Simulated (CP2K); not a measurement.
# GFN2-xTB run of CH4BF2GaO (SMILES FCO[BH][GaH][F])

What is the vertical electron affinity of CH4BF2GaO at GFN2-xTB? 

The results are computed with CP2K 2026.2.

2 further runs of the same task are left out: 2 set aside as unsound or not needed.

## Step 1: The system as given

CH4BF2GaO: 10 atoms, total charge 0, spin state singlet. As SMILES, `FCO[BH][GaH][F]`. Geometry: a GFN2-xTB relaxation, a rough one for these elements and not checked as a minimum. This is one conformer, not always the lowest.

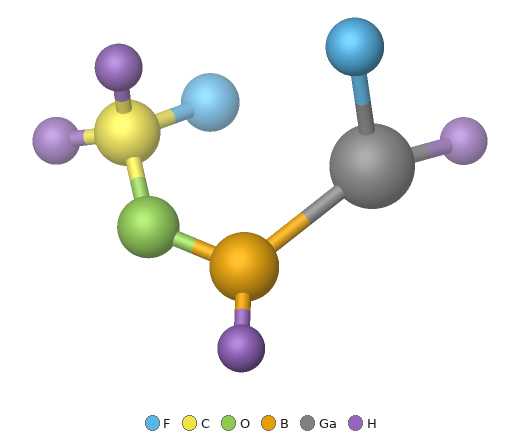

The structure, seen from a chosen angle (fluorine blue, carbon yellow, oxygen green, boron amber, gallium grey, hydrogen purple).

## Step 2: Energy and forces at GFN2-xTB

Contents of gas.inp:

```
&GLOBAL
    PROJECT_NAME gas
    RUN_TYPE ENERGY_FORCE
    PRINT_LEVEL MEDIUM
&END
&FORCE_EVAL
    METHOD QS
    &DFT
        CHARGE 0
        MULTIPLICITY 1
        # Quickstep
        &QS
            METHOD XTB
            EPS_DEFAULT 1.0E-10
            &XTB
                GFN_TYPE TBLITE
                &TBLITE
                    METHOD GFN2
                &END
                CHECK_ATOMIC_CHARGES F
            &END
        &END
        &POISSON
            PERIODIC NONE
            POISSON_SOLVER ANALYTIC
        &END
        # self-consistent field
        &SCF
            SCF_GUESS ATOMIC
            EPS_SCF 1.0E-07
            MAX_SCF 150
            ADDED_MOS 8
            &DIAGONALIZATION
                ALGORITHM STANDARD
            &END
            &MIXING
                METHOD DIRECT_P_MIXING
                ALPHA 0.4
            &END
        &END
        &PRINT
            &MOMENTS
                PERIODIC F
                REFERENCE COM
                MAX_MOMENT 1
            &END
            &MO ON
                ENERGIES T
                OCCUPATION_NUMBERS T
                NDIGITS 6
                &EACH
                    QS_SCF 0
                &END
                ADD_LAST NUMERIC
            &END
            &HIRSHFELD OFF
            &END
        &END
    &END
    &SUBSYS
        # vacuum box
        &CELL
            ABC [angstrom] 13.3 13.9 14
            PERIODIC NONE
        &END
        &COORD
            F     -1.376120     0.036250     0.376330
            C     -0.492510    -0.770330     1.098400
            O      0.530000    -1.220520     0.314060
            B      1.012740    -0.626690    -0.775090
            Ga     0.103580     1.233250    -1.221780
            F      0.440340     2.281450     0.191740
            H     -0.119880    -0.144350     1.919900
            H     -1.085360    -1.618810     1.465650
            H      1.914490    -1.200870    -1.256010
            H     -0.927280     2.030610    -2.113200
        &END
        &TOPOLOGY
            &CENTER_COORDINATES
            &END
        &END
    &END
    # extra output
    &PRINT
        &FORCES ON
        &END
    &END
&END
```

Command:

```sh
$ OMP_NUM_THREADS=1 cp2k.psmp -i gas.inp > gas.out 2>&1
```

The log of the run:

```text
CP2K| version string:                                       CP2K version 2026.2
[...]
 GLOBAL| Method name                                                        CP2K
[...]
 GLOBAL| Run type                                                   ENERGY_FORCE
[...]
                             - Atoms:                                         10
[...]
                             - Spherical basis functions:                     33
[...]
 Number of electrons:                                                         34
[...]
  *** SCF run converged in    18 steps ***
[...]
  Fermi energy:                                                -0.29560584987590
[...]
 TB_DIPOLE| Moment [Debye]          0.09799726      -4.22213954       0.84188588
 TB_DIPOLE| Derivative [a.u.]       0.00000000       0.00000000       0.00000000
[...]
 ENERGY| Total FORCE_EVAL ( QS ) energy [hartree]            -20.238682985099821
 FORCES| Atomic forces [hartree/bohr]
 FORCES|   Atom     x               y               z               |f|
 FORCES|      1 -3.20932042E-04 -4.82547750E-05 -2.58254837E-04   4.14754698E-04
 FORCES|      2  1.79160960E-04 -3.09039823E-04  5.07947479E-05   3.60810710E-04
 FORCES|      3 -1.39798014E-04  1.09979183E-04 -8.64109986E-05   1.97751779E-04
 FORCES|      4  1.52325337E-04 -5.16216486E-05 -2.97145037E-04   3.37880121E-04
 FORCES|      5  2.31643838E-04 -1.10833209E-04  2.76418257E-04   3.77292884E-04
 FORCES|      6  4.79932763E-05 -8.50086271E-05 -1.27289665E-04   1.60413466E-04
 FORCES|      7  1.52964637E-04  1.63017534E-04  3.50117797E-04   4.15397843E-04
 FORCES|      8 -7.54381588E-05  8.95535927E-05  2.15963938E-05   1.19067905E-04
 FORCES|      9 -1.30322142E-05  5.82921728E-05  1.64708851E-04   1.75205085E-04
 FORCES|     10 -2.14887618E-04  1.83915600E-04 -9.45355090E-05   2.98225752E-04
 FORCES| Sum     1.35742112E-16  2.24429850E-17 -2.34865296E-17
 FORCES| Total atomic force                                       1.39575161E-16
[...]
```

It took 0.49 s on 1 thread of Arm Neoverse N1, shared host; peak memory 0.14 GiB.

## Step 3: The doublet anion at the same level

Contents of run.inp:

```
&GLOBAL
  PROJECT run
  RUN_TYPE ENERGY_FORCE
  PRINT_LEVEL MEDIUM
&END

&FORCE_EVAL
  METHOD QS
  &DFT
    CHARGE -1
    MULTIPLICITY 2
    UNRESTRICTED_KOHN_SHAM T
    # Quickstep
    &QS
      METHOD XTB
      EPS_DEFAULT 1.0E-10
      &XTB
        GFN_TYPE TBLITE
        &TBLITE
          METHOD GFN2
        &END
        CHECK_ATOMIC_CHARGES F
      &END
    &END
    &POISSON
      PERIODIC NONE
      POISSON_SOLVER ANALYTIC
    &END
    &SCF
      SCF_GUESS ATOMIC
      EPS_SCF 1.0E-07
      MAX_SCF 150
      ADDED_MOS 2
      &DIAGONALIZATION
        ALGORITHM STANDARD
      &END
      &MIXING
        METHOD DIRECT_P_MIXING
        ALPHA 0.4
      &END
    &END
    &PRINT
      &MOMENTS
        PERIODIC F
        REFERENCE COM
        MAX_MOMENT 1
      &END
      &MO ON
        ENERGIES T
        OCCUPATION_NUMBERS T
        NDIGITS 6
        &EACH
          QS_SCF 0
        &END
        ADD_LAST NUMERIC
      &END
      &HIRSHFELD OFF
      &END
    &END
  &END
  # structure
  &SUBSYS
    &CELL
      ABC 13.3 13.9 14
      PERIODIC NONE
    &END
    &COORD
      F     -1.376120     0.036250     0.376330
      C     -0.492510    -0.770330     1.098400
      O      0.530000    -1.220520     0.314060
      B      1.012740    -0.626690    -0.775090
      Ga     0.103580     1.233250    -1.221780
      F      0.440340     2.281450     0.191740
      H     -0.119880    -0.144350     1.919900
      H     -1.085360    -1.618810     1.465650
      H      1.914490    -1.200870    -1.256010
      H     -0.927280     2.030610    -2.113200
    &END
    &TOPOLOGY
      &CENTER_COORDINATES
      &END
    &END
  &END
  # extra output
  &PRINT
    &FORCES ON
    &END
  &END
&END
```

Command:

```sh
$ OMP_NUM_THREADS=1 cp2k.psmp -i run.inp -o run.out
```

The log of the run:

```text
CP2K| version string:                                       CP2K version 2026.2
[...]
 GLOBAL| Method name                                                        CP2K
[...]
 GLOBAL| Run type                                                   ENERGY_FORCE
[...]
                             - Atoms:                                         10
[...]
                             - Spherical basis functions:                     33
[...]
 Number of electrons:                                                         18
[...]
  *** SCF run converged in    18 steps ***
[...]
  Fermi energy:                                                -0.00387696861268
[...]
 TB_DIPOLE| Moment [Debye]         -0.97530232      -2.42392684       1.81245578
 TB_DIPOLE| Derivative [a.u.]       0.00000000       0.00000000       0.00000000
[...]
 ENERGY| Total FORCE_EVAL ( QS ) energy [hartree]            -20.375681337077172
 FORCES| Atomic forces [hartree/bohr]
 FORCES|   Atom     x               y               z               |f|
 FORCES|      1 -1.40862464E-02  4.27502622E-03  2.95334184E-03   1.50140072E-02
 FORCES|      2  3.35022754E-02 -1.35522325E-02 -2.32912662E-02   4.29947502E-02
 FORCES|      3 -5.08265009E-02 -4.21074193E-02  9.81071317E-02   1.18242874E-01
 FORCES|      4  1.53480578E-02  5.78679417E-02 -8.39733918E-02   1.03129977E-01
 FORCES|      5  3.44687351E-02 -3.78571339E-02 -5.58639276E-03   5.15020783E-02
 FORCES|      6 -6.40725897E-03  1.69336808E-02  1.46447472E-02   2.32867158E-02
 FORCES|      7 -1.88942011E-03  5.76747021E-03  4.19034991E-03   7.37513752E-03
 FORCES|      8 -2.51564635E-03 -7.89446913E-04  2.81561715E-03   3.85738291E-03
 FORCES|      9  5.13958750E-03 -2.00645815E-03 -4.35621741E-03   7.02978407E-03
 FORCES|     10 -1.27335831E-02  1.14685717E-02 -5.50391965E-03   1.79990391E-02
 FORCES| Sum     1.49186219E-16  4.16333634E-17 -1.09287579E-16
 FORCES| Total atomic force                                       1.89561704E-16
[...]
```

Run time: 0.52 s. Hardware: 1 thread of Arm Neoverse N1, shared host; peak memory 0.14 GiB.

## Step 4: Summary of results

Level: GFN2-xTB.

| quantity | value |
| --- | --- |
| singlet CH4BF2GaO: total energy | -20.23868 Eh |
| singlet CH4BF2GaO: dipole moment (from atomic charges alone) | 4.31 D |
| singlet CH4BF2GaO: HOMO energy | -10.38 eV |
| singlet CH4BF2GaO: LUMO energy | -7.17 eV |
| singlet CH4BF2GaO: HOMO–LUMO gap | 3.21 eV |
| singlet CH4BF2GaO: largest force on an atom | 0.021 eV/Å |
| doublet anion: total energy | -20.37568 Eh |
| doublet anion: HOMO energy (highest over α and β) | -0.39 eV |
| doublet anion: LUMO energy (lowest over α and β) | 0.18 eV |
| doublet anion: largest force on an atom | 6.080 eV/Å |
| vertical electron affinity (to the doublet anion) | 3.728 eV |

What this shows: At fixed nuclei the extra electron is bound by 3.73 eV (86 kcal/mol). A minimal valence basis can't be trusted even for the sign of an electron affinity. xTB total energies overstate such differences by several eV unless an empirical shift is taken off; none is applied here. The dipole (singlet CH4BF2GaO) comes from point charges on the atoms alone, without atomic dipoles, so it is partial.
